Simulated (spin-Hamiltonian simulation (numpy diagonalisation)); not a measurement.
# Powder EPR of Ag²⁺ at 9.5 GHz

This powder spectrum is simulated, not measured: a spin Hamiltonian for Ag²⁺ with chosen parameters was diagonalised for many field directions at 9.5 GHz.

| parameter | value |
| --- | --- |
| electron spin S | 1/2 |
| g along x, y, z | 2.0691, 2.0773, 2.4864 |
| A(¹⁰⁹Ag) along x, y, z (MHz) | 76.7, 76.7, 81.4 |
| isotopes | natural |
| neighbouring atoms | 4 × Cs, 22.5 MHz (isotropic) and a dipolar part of 0.640 MHz to ¹³³Cs |
| microwave frequency (GHz) | 9.5 |
| line width, peak to peak (mT) | 3 |

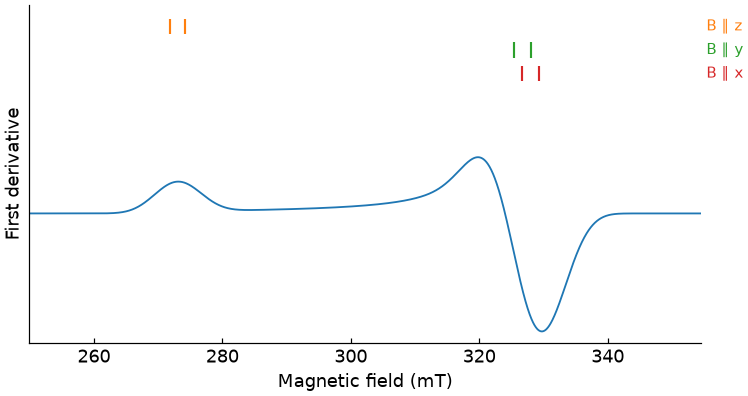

The marks above the curve show where single crystallites absorb with the field along the named axis, the nucleus included. By hν = g μ_B B the g values put the signals for fields along x, y and z at 328.0, 326.7 and 273.0 mT, before nuclei split or broaden them. Natural silver also holds ¹⁰⁷Ag, with the same spin and a 13 % smaller coupling. The ¹³³Cs neighbours couple by only 0.73 mT a step, under the line width of 3 mT, so they broaden the lines without splitting them.
